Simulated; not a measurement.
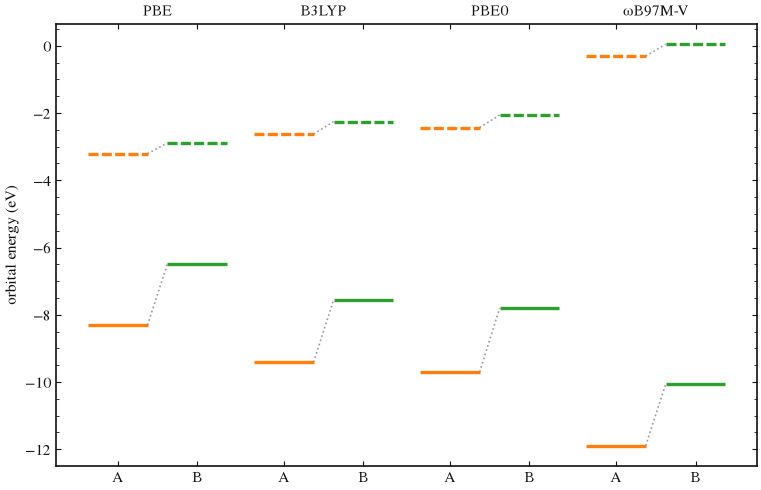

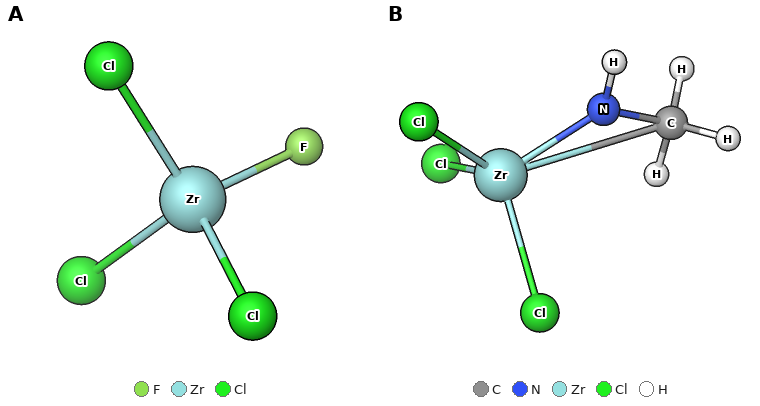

One change: A, ZrCl₃F (SMILES [F][Zr]([Cl])([Cl])[Cl]), becomes B, CH₄Cl₃NZr (SMILES C[NH][Zr]([Cl])([Cl])[Cl]). F on Zr is replaced by CH₄N (bound through N). HOMO (solid) and LUMO (dashed) computed in def2-TZVPP at PBE0-D4/def2-TZVP geometries, both minima by their frequencies, gas phase. Empty levels above zero depend strongly on the basis.

Q: What does the change do to HOMO and LUMO?

A: PBE: the HOMO rises by 1.82 eV, the LUMO rises by 0.32 eV, and the separation goes from 5.09 to 3.60 eV. B3LYP: the HOMO rises by 1.84 eV, the LUMO rises by 0.37 eV, and the separation goes from 6.78 to 5.31 eV. PBE0: the HOMO rises by 1.90 eV, the LUMO rises by 0.37 eV, and the separation goes from 7.27 to 5.74 eV. ωB97M-V: the HOMO rises by 1.83 eV, the LUMO rises by 0.35 eV, and the separation goes from 11.59 to 10.11 eV.

Q: Do the functionals agree on the effect?

A: They agree on the direction for both levels; the HOMO shift lies between 1.82 and 1.90 eV and the LUMO shift between 0.32 and 0.37 eV, while the separations themselves differ by up to 6.5 eV between functionals.

Caveats: core potentials past krypton.
